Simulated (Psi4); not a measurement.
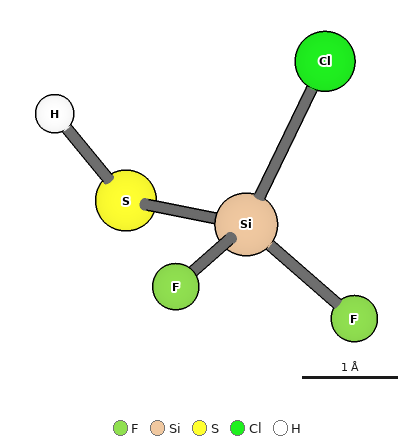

The input geometry (ball-and-stick view, seen at a tilt).

**Single-point calculation of SiHSClF2**

The run: single-point calculation of SiHSClF2, SMILES F[Si](F)(S)Cl. Method and program: wB97X-D/6-31G*, RKS (Psi4 1.11).

The geometry comes from this level: PBE0-D4/def2-TZVP.

## The input (clf2hssi.py)
```python
import psi4

psi4.set_memory(1600000000)
psi4.set_num_threads(1)
psi4.set_output_file('output.dat', False)

geom = psi4.geometry("""
0 1
F      0.963400    -0.052900     1.442800
Si     0.337800    -0.341700     0.024100
F      0.460600    -1.889100    -0.244500
S     -1.704700     0.119100    -0.051300
Cl     1.458000     0.665600    -1.322100
H     -1.473100     1.435000     0.104800
symmetry c1
""")

psi4.set_options({
    'basis': '6-31G*',
    'scf_type': 'df',
    'orbital_optimizer_package': 'ooo',
})

energy_value = psi4.energy("wb97x-d")
print(f'total energy {energy_value:.8f} hartree = {energy_value * 27.211386:.5f} eV')
for k, v in sorted(psi4.core.scalar_variables().items()):
    print(f'{k:45s} {v:18.10f}')
```

Machine: 1 thread of Intel Xeon (Granite Rapids), 12 GiB of memory available, shared host.

Command:
```bash
python clf2hssi.py
```

## Output
```
Psi4 1.11 release

   => Loading Basis Set <=

    Name: 6-31G*
    Role: ORBITAL
    Keyword: BASIS

   => WB97X-D: Empirical Dispersion <=

    Chai and Head-Gordon Dispersion Correction

        s6 =       1.000000

         ---------------------------------------------------------
                                   SCF
                              RKS Reference
                        1 Threads,   1525 MiB Core
         ---------------------------------------------------------

  ==> Geometry <==

    Molecular point group: c1
    Full point group: C1

    Geometry (in Angstrom), charge = 0, multiplicity = 1:

       Center              X                  Y                   Z               Mass
    ------------   -----------------  -----------------  -----------------  -----------------
         F            0.728178087292     0.080947906353     1.624448641525    18.998403162730
         SI           0.102578087292    -0.207852093647     0.205748641525    27.976926534650
         F            0.225378087292    -1.755252093647    -0.062851358475    18.998403162730
         S           -1.939921912708     0.252947906353     0.130348641525    31.972071174400
         CL           1.222778087292     0.799447906353    -1.140451358475    34.968852682000
         H           -1.708321912708     1.568847906353     0.286448641525     1.007825032230

  Running in c1 symmetry.

  Rotational constants: A =      0.09928  B =      0.06391  C =      0.05462 [cm^-1]
  Rotational constants: A =   2976.22393  B =   1915.92115  C =   1637.34221 [MHz]
  Nuclear repulsion =  382.733671133014241

  Charge       = 0
  Multiplicity = 1
  Electrons    = 66
  Nalpha       = 33
  Nbeta        = 33

  ==> Algorithm <==

  SCF Algorithm Type is DF.
  DIIS enabled.
  MOM disabled.
  Fractional occupation disabled.
  Guess Type is SAD.
  Energy threshold   = 1.00e-06
  Density threshold  = 1.00e-06
  Integral threshold = 1.00e-12

  ==> Primary Basis <==

  Basis Set: 6-31G*
    Blend: 6-31G*
    Number of shells: 38
    Number of basis functions: 89
    Number of Cartesian functions: 89
    Spherical Harmonics?: false
    Max angular momentum: 2

  ==> DFT Potential <==

   => LibXC <=

    Version 7.1.2

   => Composite Functional: WB97X-D <=

    wB97X-D Hyb-GGA Exchange-Correlation Functional

    Deriv               =              1
    GGA                 =           TRUE
    Meta                =          FALSE

    Exchange Hybrid     =           TRUE
    MP2 Hybrid          =          FALSE

   => Exchange-Correlation Functionals <=

    1.0000   wB97X-D range-separated functional

   => Exact (HF) Exchange <=

    0.7780            HF,LR [omega = 0.2000]
    0.2220               HF

   => LibXC Density Thresholds  <==

    XC_HYB_GGA_XC_WB97X_D:  1.00E-14

   => Molecular Quadrature <=

    Radial Scheme          =       TREUTLER
    Pruning Scheme         =           NONE
    Nuclear Scheme         =       TREUTLER

    Blocking Scheme        =         OCTREE
    BS radius alpha        =              1
    Pruning alpha          =              1
    Radial Points          =             75
    Spherical Points       =            302
    Total Points           =         128816
    Total Blocks           =           1029
    Max Points             =            255
    Max Functions          =             86
    Weights Tolerance      =       1.00E-15

   => Loading Basis Set <=

    Name: (6-31G* AUX)
    Role: JKFIT
    Keyword: DF_BASIS_SCF

  ==> Integral Setup <==

  DFHelper Memory: AOs need 0.104 GiB; user supplied 0.865 GiB.
  SCF_SUBTYPE=INCORE selected. In-core MEM_DF algorithm will be used.
  Using in-core AOs.

  ==> MemDFJK: Density-Fitted J/K Matrices <==

    J tasked:                   Yes
    K tasked:                   Yes
    wK tasked:                  Yes
    Omega:                2.000E-01
    Memory [MiB]:               885
    Algorithm:                 Core
    Schwarz Cutoff:           1E-12
    Mask sparsity (%):       1.9694
    Fitting Condition:        1E-10

   => Auxiliary Basis Set <=

  Basis Set: (6-31G* AUX)
    Blend: CC-PVDZ-JKFIT
    Number of shells: 165
    Number of basis functions: 577
    Number of Cartesian functions: 577
    Spherical Harmonics?: false
    Max angular momentum: 3

  Cached 100.0% of DFT collocation blocks in 0.253 [GiB].

  Minimum eigenvalue in the overlap matrix is 5.0907472307E-03.
  Reciprocal condition number of the overlap matrix is 8.7870516651E-04.
    Using symmetric orthogonalization.

  ==> Pre-Iterations <==

  SCF Guess: Superposition of Atomic Densities via on-the-fly atomic UHF (no occupation information).

   -------------------------
    Irrep   Nso     Nmo
   -------------------------
     A         89      89
   -------------------------
    Total      89      89
   -------------------------

  ==> Iterations <==

                           Total Energy        Delta E     RMS |[F,P]|

   @DF-RKS iter SAD: -1347.87743776940738   -1.34788e+03   0.00000e+00
   @DF-RKS iter   1: -1348.14788096108055   -1.34815e+03   5.86905e-03 ADIIS+DIIS
   @DF-RKS iter   2: -1348.16050311700769   -1.26222e-02   6.22992e-03 EDIIS+DIIS
   @DF-RKS iter   3: -1348.25373753653344   -9.32344e-02   5.11186e-04 EDIIS+DIIS
   @DF-RKS iter   4: -1348.25467362862969   -9.36092e-04   1.48196e-04 EDIIS+DIIS
   @DF-RKS iter   5: -1348.25476964224413   -9.60136e-05   2.86899e-05 DIIS
   @DF-RKS iter   6: -1348.25477398540465   -4.34316e-06   1.40370e-05 DIIS
   @DF-RKS iter   7: -1348.25477505150479   -1.06610e-06   3.01755e-06 DIIS
   @DF-RKS iter   8: -1348.25477509095026   -3.94455e-08   1.57543e-06 DIIS
   @DF-RKS iter   9: -1348.25477510024598   -9.29572e-09   2.72167e-07 Converged
  Energy and wave function converged.

  ==> Post-Iterations <==

   Electrons on quadrature grid:
      Ntotal   =   65.9999703511 ; deviation = -2.965e-05

    Orbital Energies [Eh]
    ---------------------

    Doubly Occupied:

       1A   -101.736356     2A    -89.067572     3A    -66.425122
       4A    -24.856182     5A    -24.855936     6A     -9.611418
       7A     -8.093467     8A     -7.357688     9A     -7.351201
      10A     -7.350934    11A     -6.042412    12A     -6.039560
      13A     -6.033553    14A     -5.527874    15A     -3.874007
      16A     -3.873428    17A     -3.872188    18A     -1.336417
      19A     -1.316564    20A     -0.962913    21A     -0.874007
      22A     -0.679475    23A     -0.614234    24A     -0.590430
      25A     -0.588517    26A     -0.549565    27A     -0.538521
      28A     -0.529689    29A     -0.514612    30A     -0.462187
      31A     -0.443136    32A     -0.434806    33A     -0.377583

    Virtual:

      34A      0.064873    35A      0.081840    36A      0.121172
      37A      0.141736    38A      0.165577    39A      0.245276
      40A      0.285289    41A      0.353580    42A      0.361293
      43A      0.389552    44A      0.431940    45A      0.455948
      46A      0.465147    47A      0.533601    48A      0.554326
      49A      0.566939    50A      0.576487    51A      0.598776
      52A      0.645746    53A      0.720804    54A      0.783204
      55A      0.827896    56A      0.842385    57A      0.883767
      58A      0.903327    59A      0.919562    60A      0.936281
      61A      0.989926    62A      1.031375    63A      1.039017
      64A      1.171694    65A      1.262141    66A      1.293375
      67A      1.303870    68A      1.320217    69A      1.354265
      70A      1.433866    71A      1.452340    72A      1.497299
      73A      1.666440    74A      1.803359    75A      1.881845
      76A      1.896173    77A      1.901525    78A      1.909146
      79A      1.915985    80A      2.091512    81A      2.112100
      82A      2.279448    83A      2.921147    84A      2.954920
      85A      3.022463    86A      3.954856    87A      4.233811
      88A      4.319057    89A      4.527046

    Final Occupation by Irrep:
              A
    DOCC [    33 ]
    NA   [    33 ]
    NB   [    33 ]

  @DF-RKS Final Energy: -1348.25630851005712

   => Energetics <=

    Nuclear Repulsion Energy =            382.7336711330142407
    One-Electron Energy =               -2628.4091411589565723
    Two-Electron Energy =                 967.2736462764975158
    DFT Exchange-Correlation Energy =     -69.8529513507989748
    Empirical Dispersion Energy =          -0.0015334098130948
    VV10 Nonlocal Energy =                  0.0000000000000000
    Total Energy =                      -1348.2563085100573517

Computation Completed

Properties will be evaluated at   0.000000,   0.000000,   0.000000 [a0]

Properties computed using the SCF density matrix

 Multipole Moments:

 ------------------------------------------------------------------------------------
     Multipole            Electronic (a.u.)      Nuclear  (a.u.)        Total (a.u.)
 ------------------------------------------------------------------------------------

 L = 1.  Multiply by 2.5417464519 to convert [e a0] to [Debye]
 Dipole X            :          3.4336112           -3.6693686           -0.2357574
 Dipole Y            :         -1.8052826            2.3205115            0.5152290
 Dipole Z            :          0.1694148           -0.1526703            0.0167445
 Magnitude           :                                                    0.5668534

 ------------------------------------------------------------------------------------

	total time  =          5 seconds =       0.08 minutes
```

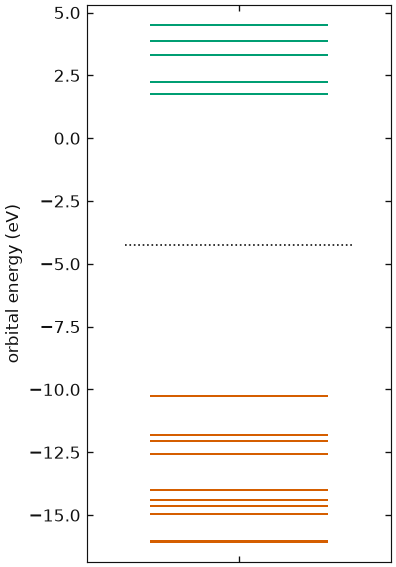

Orbital energies near the frontier; the dotted line parts filled from empty levels, and levels within 0.02 eV of each other stand side by side. Highest filled −10.27 eV, lowest empty 1.77 eV, 12.04 eV apart.

## Key numbers

| quantity | value |
| --- | --- |
| outcome | converged |
| total energy | −1348.256309 hartree |
| dispersion energy | −0.001533 hartree |
| basis functions | 89 |
| HOMO | −10.27 eV |
| LUMO | 1.77 eV |
| dipole moment | 1.44 D |
| wall time | 6 s |
| peak memory | 0.56 GiB |
